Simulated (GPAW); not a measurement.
## 1T-PtSTe monolayer in an electric field

How does 1T-PtSTe monolayer screen a perpendicular field?

Program: GPAW 26.7.0. Level of theory: GPAW, PAW setups; layer in a repeated cell with vacuum, relaxation of atoms and in-plane cell, in the first sound run; inputs show where later runs differ. Results are calculated unless marked as measured.

### Step 1. Set-up

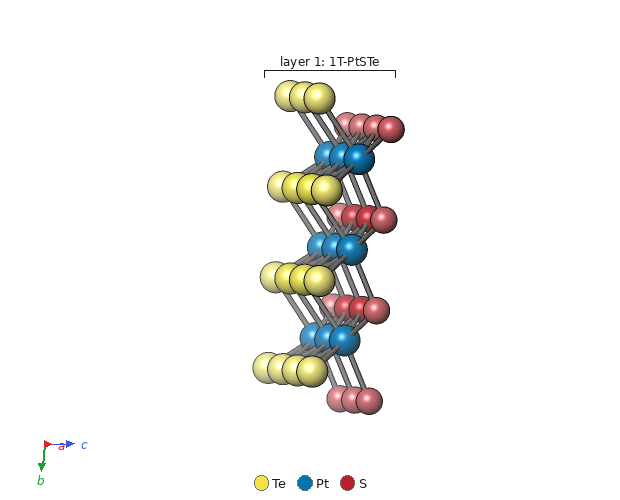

The cell as given, from the side, with the c axis across the page (tellurium yellow, platinum blue, sulfur red). 2×2×1 cells are drawn. Some periodic images of atoms are drawn too.

The cell holds 3 atoms: 1 Te, 1 Pt and 1 S. Its edges and angles: a = 3.795 Å, b = 3.795 Å, c = 20.338 Å, α = 90.0°, β = 90.0°, γ = 120.0°. Vacuum lies along c.

### Step 2. Relaxation

Forces are removed first; all later runs use this geometry.

run.py

```python
import json
import numpy as np
from ase import Atoms
from ase.filters import FrechetCellFilter
from ase.optimize import BFGS
from gpaw import GPAW, PW

slab = Atoms(
    ['Te', 'Pt', 'S'],
    positions=[
        [1.89750, 1.09552, 9.00000],
        [0.00000, 0.00000, 10.44385],
        [-0.00000, 2.19104, 11.33828]],
    cell=[[3.795, 0.0, 0.0], [-1.8975, 3.28657, 0.0], [0.0, 0.0, 20.3383]],
    pbc=[True, True, True])

slab.calc = GPAW(mode=PW(600), xc='PBE', kpts={'size': (9, 9, 1), 'gamma': True},
                 occupations={'name': 'fermi-dirac', 'width': 0.05}, nbands='160%',
                 convergence={'density': 1e-05}, maxiter=200,
                 symmetry={'tolerance': 1e-3}, txt='slab.txt')
result = {}
# The in-plane cell is free; stress needs a cell that repeats along all three vectors
path = []
opt = BFGS(FrechetCellFilter(slab, mask=[1, 1, 0, 0, 0, 1]), maxstep=0.2)
opt.attach(lambda: path.append((slab.get_potential_energy(), slab.positions.tolist(), slab.get_forces().tolist())))
result['relaxed'] = bool(opt.run(fmax=0.02, steps=45))
result['path'] = path
result['cell'] = slab.cell.tolist()
print('in-plane lattice', slab.cell.cellpar().round(4)[[0, 1, 5]])
energy = slab.get_potential_energy()
fermi = slab.calc.get_fermi_level()
v = slab.calc.get_electrostatic_potential().mean((0, 1)) - fermi
n = slab.calc.get_pseudo_density().mean((0, 1))
L = slab.cell[2, 2]
z = np.arange(len(v)) * L / len(v)
low, high = slab.positions[:, 2].min(), slab.positions[:, 2].max()
below, above = np.interp([low - 6.8, high + 6.8], z, v)
slopes = [np.interp(x, z, np.gradient(v, z)) for x in (low - 6.8, high + 6.8)]
eps = np.array([[slab.calc.get_eigenvalues(k, s) for k in range(len(slab.calc.get_ibz_k_points()))]
                for s in range(slab.calc.get_number_of_spins())]) - fermi
top, bottom = eps[eps < 0].max(), eps[eps > 0].min()
dipole = slab.get_dipole_moment()[2]
print(f'energy {energy:.4f} eV, Fermi level {fermi:.4f} eV, dipole {dipole:.5f} e A')
print(f'potential 6.8 A off the faces, from the Fermi level: lower {below:.4f} eV, upper {above:.4f} eV')
print(f'slope of the potential there: lower {slopes[0]:.5f}, upper {slopes[1]:.5f} eV/A')
print(f'nearest levels on the mesh: {top:.4f} and {bottom:.4f} eV')
print('magnetic moment', round(slab.get_magnetic_moment(), 3))
result.update(energy=energy, fermi=fermi, dipole=dipole, below=below, above=above, slopes=slopes, edges=[top, bottom],
              z=z.tolist(), v=v.tolist(), n=n.tolist(), positions=slab.positions.tolist(),
              forces=slab.get_forces(apply_constraint=False).tolist(), moments=slab.get_magnetic_moments().tolist())
json.dump(result, open('result.json', 'w'))
```

Started as:

```sh
> OMP_NUM_THREADS=1 OPENBLAS_NUM_THREADS=1 python run.py
```

Log:

```text
Step          Energy          fmax
BFGS:    0      -14.168041        2.693290
BFGS:    1      -14.361267        1.952678
BFGS:    2      -14.553126        0.314176
BFGS:    3      -14.556939        0.245972
BFGS:    4      -14.562575        0.233853
BFGS:    5      -14.569363        0.234883
BFGS:    6      -14.574861        0.157842
BFGS:    7      -14.576836        0.063656
BFGS:    8      -14.577107        0.035135
BFGS:    9      -14.577154        0.021922
BFGS:   10      -14.577170        0.006684
in-plane lattice [  3.8078   3.8078 120.    ]
energy -14.5772 eV, Fermi level -1.7885 eV, dipole -0.13739 e A
potential 6.8 A off the faces, from the Fermi level: lower 4.8347 eV, upper 5.2348 eV
slope of the potential there: lower -0.09708, upper -0.09719 eV/A
nearest levels on the mesh: -0.4920 and 0.4226 eV
magnetic moment 0.0
```

The job ended after 9.3 min (1 thread of Arm Neoverse V2, shared host; peak memory 0.4 GiB).

This step gave:

| Item | Value |
| --- | --- |
| dipole along the normal | -0.1374 e·Å |
| levels nearest the Fermi level on the mesh | -0.4920, 0.4226 eV from the Fermi level |

The electrostatic potential energy of an electron (without an applied field's), less the Fermi level, planar mean by z:

```tsv
z (Å)	electrostatic potential energy of an electron (without an applied field's), less the Fermi level, planar mean (eV)
0	5.04
2	4.85
4	4.65
6	4.44
8	-0.238
10	-11.0
12	-2.22
14	5.63
16	5.46
18	5.27
20	5.07
```

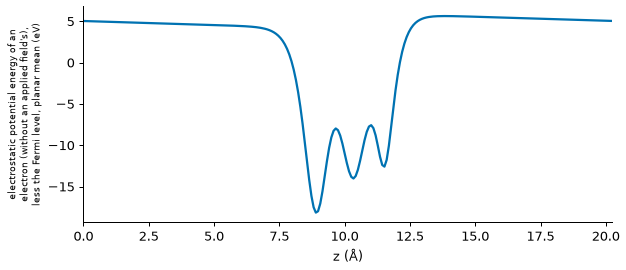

Electrostatic potential energy of an electron (without an applied field's), less the Fermi level, planar mean, plotted against z.

Pseudo valence density, planar mean against z:

```tsv
z (Å)	pseudo valence density, planar mean (e/Å³)
4	4.2e-6
6	8.3e-4
8	0.158
10	0.890
12	0.270
14	0.00102
16	3.6e-6
```

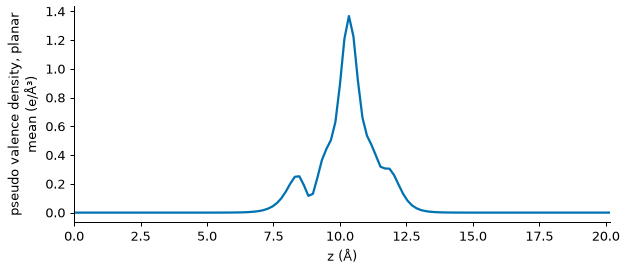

Pseudo valence density, planar mean, plotted against z.

The relaxation lowered the energy of the cell by 0.410 eV (energies extrapolated to zero smearing; the optimiser's log prints free energies). The largest force left on a free atom is 0.0067 eV/Å.

### Step 3. The slab's potential

With the geometry fixed, the planar mean of the potential gives the vacuum level on each side.

This step: GPAW, PAW setups; slab in vacuum (GPAW 26.7.0).

The cell differs from the one that the last finished run ended in (c 20.338 → 20.619 Å).

run.py, as its differences from that of step 2:

```diff
@@ -3,4 +3,2 @@
 from ase import Atoms
-from ase.filters import FrechetCellFilter
-from ase.optimize import BFGS
 from gpaw import GPAW, PW
@@ -10,21 +8,14 @@
     positions=[
-        [1.89750, 1.09552, 9.00000],
-        [0.00000, 0.00000, 10.44385],
-        [-0.00000, 2.19104, 11.33828]],
-    cell=[[3.795, 0.0, 0.0], [-1.8975, 3.28657, 0.0], [0.0, 0.0, 20.3383]],
-    pbc=[True, True, True])
+        [1.90389, 1.09921, 9.00000],
+        [0.00000, -0.00000, 10.42912],
+        [-0.00000, 2.19842, 11.61942]],
+    cell=[[3.80779, 0.0, 0.0], [-1.90389, 3.29764, 0.0], [0.0, 0.0, 20.6194]],
+    pbc=[True, True, False])
 
-slab.calc = GPAW(mode=PW(600), xc='PBE', kpts={'size': (9, 9, 1), 'gamma': True},
+slab.calc = GPAW(mode=PW(400), xc='PBE', kpts={'size': (9, 9, 1), 'gamma': True},
                  occupations={'name': 'fermi-dirac', 'width': 0.05}, nbands='160%',
                  convergence={'density': 1e-05}, maxiter=200,
+                 poissonsolver={'dipolelayer': 'xy'},
                  symmetry={'tolerance': 1e-3}, txt='slab.txt')
 result = {}
-# The in-plane cell is free; stress needs a cell that repeats along all three vectors
-path = []
-opt = BFGS(FrechetCellFilter(slab, mask=[1, 1, 0, 0, 0, 1]), maxstep=0.2)
-opt.attach(lambda: path.append((slab.get_potential_energy(), slab.positions.tolist(), slab.get_forces().tolist())))
-result['relaxed'] = bool(opt.run(fmax=0.02, steps=45))
-result['path'] = path
-result['cell'] = slab.cell.tolist()
-print('in-plane lattice', slab.cell.cellpar().round(4)[[0, 1, 5]])
 energy = slab.get_potential_energy()
```

Log:

```text
energy -14.5156 eV, Fermi level -1.8461 eV, dipole -0.10401 e A
potential 6.8 A off the faces, from the Fermi level: lower 4.3062 eV, upper 5.8013 eV
slope of the potential there: lower 0.00002, upper -0.00005 eV/A
nearest levels on the mesh: -0.4862 and 0.4175 eV
magnetic moment 0.0
```

Run time: 31 s. Hardware: 1 thread; peak memory 0.21 GiB.

Numbers from this step:

```yaml
dipole_along_the_normal: -0.1040 e·Å
levels_nearest_the_fermi_level_on_the_mesh: -0.4862, 0.4175 eV from the Fermi level
upper_work_function: 5.801 eV
lower_work_function: 4.306 eV
upper_ionisation_energy: 6.287 eV
```

Electrostatic potential energy of an electron (without an applied field's), less the Fermi level, planar mean against z:

```tsv
z (Å)	electrostatic potential energy of an electron (without an applied field's), less the Fermi level, planar mean (eV)
0	5.05
2	4.31
4	4.31
6	4.29
8	0.672
10	-9.76
12	-4.30
14	5.78
16	5.80
18	5.80
20	5.80
```

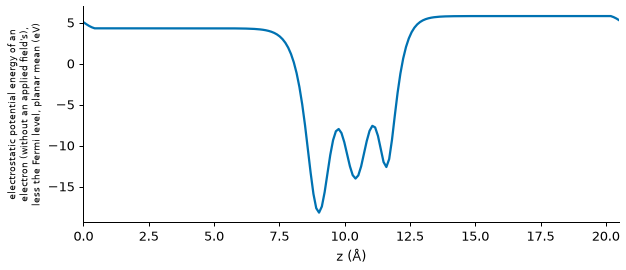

Electrostatic potential energy of an electron (without an applied field's), less the Fermi level, planar mean, plotted against z.

Pseudo valence density, planar mean against z:

```tsv
z (Å)	pseudo valence density, planar mean (e/Å³)
5	5.2e-5
6	6.8e-4
7	0.0102
8	0.132
9	0.117
10	0.765
11	0.614
12	0.293
13	0.0286
14	0.00127
15	6.7e-5
```

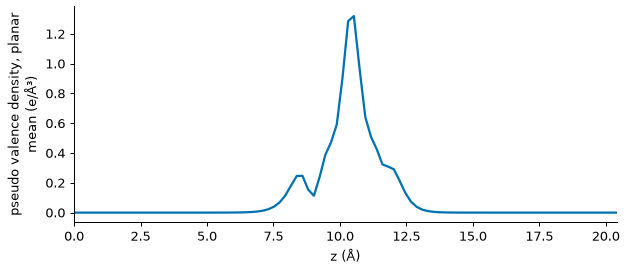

Pseudo valence density, planar mean, plotted against z.

The layer is gapped, so the Fermi level lies somewhere inside the gap, set by smearing and numerics, and these work functions are no property of the material; the band edges below the vacuum level are. The potential is flat to 4.8e-5 eV/Å where it is read, so the vacuum is wide enough.

### Step 4. In a field

A uniform field along the normal polarises the slab; the atoms stay fixed, so this is the electronic response alone.

run.py, as its differences from that of step 3:

```diff
@@ -4,2 +4,3 @@
 from gpaw import GPAW, PW
+from gpaw.external import ConstantElectricField
 
@@ -18,2 +19,3 @@
                  poissonsolver={'dipolelayer': 'xy'},
+                 external=ConstantElectricField(-0.2, [0, 0, 1]),
                  symmetry={'tolerance': 1e-3}, txt='slab.txt')
```

Log:

```text
energy -14.5433 eV, Fermi level -1.8198 eV, dipole -0.17259 e A
potential 6.8 A off the faces, from the Fermi level: lower 3.7739 eV, upper 6.2612 eV
slope of the potential there: lower 0.00003, upper -0.00005 eV/A
nearest levels on the mesh: -0.4981 and 0.4278 eV
magnetic moment 0.0
```

The job ended after 1.8 min (1 thread; peak memory 0.31 GiB).

This step gave:

```yaml
dipole_along_the_normal: -0.1726 e·Å
levels_nearest_the_fermi_level_on_the_mesh: -0.4981, 0.4278 eV from the Fermi level
potential_below_the_slab_the_applied_field_s_own_ramp_left_out: 3.774 eV from the Fermi level
potential_above_the_slab_the_applied_field_s_own_ramp_left_out: 6.261 eV from the Fermi level
```

The electrostatic potential energy of an electron (without an applied field's), less the Fermi level, planar mean by z:

```tsv
z (Å)	electrostatic potential energy of an electron (without an applied field's), less the Fermi level, planar mean (eV)
0	5.02
1	3.77
2	3.77
3	3.77
4	3.77
5	3.77
6	3.76
7	3.55
8	0.246
9	-18.3
10	-9.82
11	-7.81
12	-3.98
13	5.72
14	6.23
15	6.26
16	6.26
17	6.26
18	6.26
19	6.26
20	6.26
```

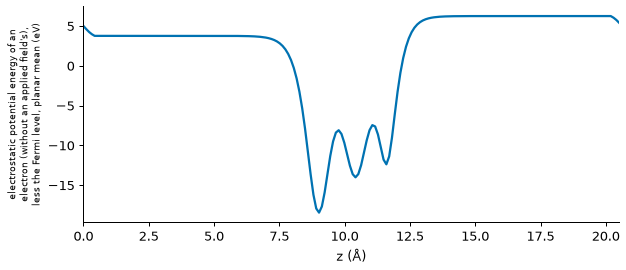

Electrostatic potential energy of an electron (without an applied field's), less the Fermi level, planar mean against z.

The dipole is now -0.173 e Å, against -0.10 in the run without a field.

### Step 5. In a field

run.py, as its differences from that of step 4:

```diff
@@ -19,3 +19,3 @@
                  poissonsolver={'dipolelayer': 'xy'},
-                 external=ConstantElectricField(-0.2, [0, 0, 1]),
+                 external=ConstantElectricField(-0.1, [0, 0, 1]),
                  symmetry={'tolerance': 1e-3}, txt='slab.txt')
```

Log:

```text
energy -14.5277 eV, Fermi level -1.8323 eV, dipole -0.13819 e A
potential 6.8 A off the faces, from the Fermi level: lower 4.0390 eV, upper 6.0305 eV
slope of the potential there: lower 0.00003, upper -0.00005 eV/A
nearest levels on the mesh: -0.4921 and 0.4226 eV
magnetic moment 0.0
```

Elapsed: 1.8 min, on 1 thread; peak memory 0.31 GiB.

Numbers from this step:

| Property | Result |
| --- | --- |
| dipole along the normal | -0.1382 e·Å |
| levels nearest the Fermi level on the mesh | -0.4921, 0.4226 eV from the Fermi level |
| potential below the slab, the applied field's own ramp left out | 4.039 eV from the Fermi level |
| potential above the slab, the applied field's own ramp left out | 6.030 eV from the Fermi level |

The electrostatic potential energy of an electron (without an applied field's), less the Fermi level, planar mean by z:

```tsv
z (Å)	electrostatic potential energy of an electron (without an applied field's), less the Fermi level, planar mean (eV)
0	5.03
2	4.04
4	4.04
6	4.02
8	0.459
10	-9.79
12	-4.14
14	6.00
16	6.03
18	6.03
20	6.03
```

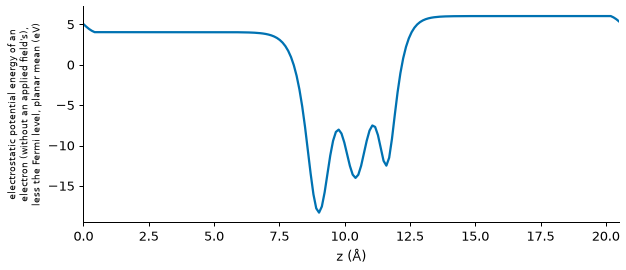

Electrostatic potential energy of an electron (without an applied field's), less the Fermi level, planar mean, plotted against z.

The dipole is now -0.138 e Å, against -0.10 in the run without a field.

### Step 6. In a field

run.py, as its differences from that of step 5:

```diff
@@ -19,3 +19,3 @@
                  poissonsolver={'dipolelayer': 'xy'},
-                 external=ConstantElectricField(-0.1, [0, 0, 1]),
+                 external=ConstantElectricField(-0.05, [0, 0, 1]),
                  symmetry={'tolerance': 1e-3}, txt='slab.txt')
```

Log:

```text
energy -14.5212 eV, Fermi level -1.8390 eV, dipole -0.12097 e A
potential 6.8 A off the faces, from the Fermi level: lower 4.1723 eV, upper 5.9157 eV
slope of the potential there: lower 0.00003, upper -0.00005 eV/A
nearest levels on the mesh: -0.4891 and 0.4201 eV
magnetic moment 0.0
```

The job ended after 1.8 min (1 thread; peak memory 0.31 GiB).

Electrostatic potential energy of an electron (without an applied field's), less the Fermi level, planar mean against z:

```tsv
z (Å)	electrostatic potential energy of an electron (without an applied field's), less the Fermi level, planar mean (eV)
0	5.04
2	4.17
4	4.17
6	4.16
8	0.565
10	-9.77
12	-4.22
14	5.89
16	5.92
18	5.92
20	5.92
```

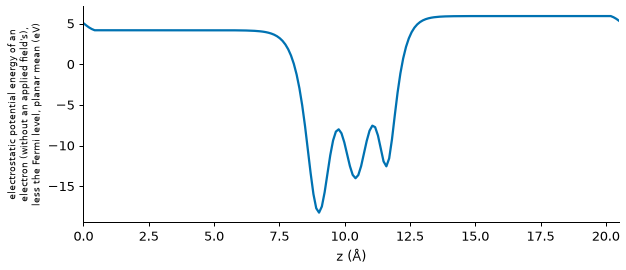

Electrostatic potential energy of an electron (without an applied field's), less the Fermi level, planar mean against z.

### Step 7. Field on

run.py, as its differences from that of step 6:

```diff
@@ -19,3 +19,3 @@
                  poissonsolver={'dipolelayer': 'xy'},
-                 external=ConstantElectricField(-0.05, [0, 0, 1]),
+                 external=ConstantElectricField(0.05, [0, 0, 1]),
                  symmetry={'tolerance': 1e-3}, txt='slab.txt')
```

Log:

```text
energy -14.5109 eV, Fermi level -1.8534 eV, dipole -0.08649 e A
potential 6.8 A off the faces, from the Fermi level: lower 4.4405 eV, upper 5.6870 eV
slope of the potential there: lower 0.00003, upper -0.00005 eV/A
nearest levels on the mesh: -0.4833 and 0.4149 eV
magnetic moment 0.0
```

Wall time 1.8 min (1 thread); peak memory 0.31 GiB.

### Step 8. In a field

run.py, as its differences from that of step 7:

```diff
@@ -19,3 +19,3 @@
                  poissonsolver={'dipolelayer': 'xy'},
-                 external=ConstantElectricField(0.05, [0, 0, 1]),
+                 external=ConstantElectricField(0.1, [0, 0, 1]),
                  symmetry={'tolerance': 1e-3}, txt='slab.txt')
```

Log:

```text
energy -14.5070 eV, Fermi level -1.8610 eV, dipole -0.06923 e A
potential 6.8 A off the faces, from the Fermi level: lower 4.5755 eV, upper 5.5732 eV
slope of the potential there: lower 0.00003, upper -0.00005 eV/A
nearest levels on the mesh: -0.4804 and 0.4124 eV
magnetic moment 0.0
```

It took 1.8 min on 1 thread; peak memory 0.31 GiB.

The dipole is now -0.0692 e Å, against -0.10 in the run without a field.

### Step 9. In a field

run.py, as its differences from that of step 8:

```diff
@@ -19,3 +19,3 @@
                  poissonsolver={'dipolelayer': 'xy'},
-                 external=ConstantElectricField(0.1, [0, 0, 1]),
+                 external=ConstantElectricField(0.2, [0, 0, 1]),
                  symmetry={'tolerance': 1e-3}, txt='slab.txt')
```

Log:

```text
energy -14.5018 eV, Fermi level -1.8772 eV, dipole -0.03462 e A
potential 6.8 A off the faces, from the Fermi level: lower 4.8473 eV, upper 5.3464 eV
slope of the potential there: lower 0.00002, upper -0.00005 eV/A
nearest levels on the mesh: -0.4747 and 0.4073 eV
magnetic moment 0.0
```

Elapsed: 1.8 min, on 1 thread; peak memory 0.31 GiB.

(Continued in part 2 of 2.)

[Logs are printed without paths, hosts, clocks, repeated set-up lines and the standing remarks that a program may print on its own settings, such as how far it seeks lower states.]

[Hosts, paths, dates, database ids (printed as entryN), source tags and the programs' standing remarks are cut or masked in the printed files.]
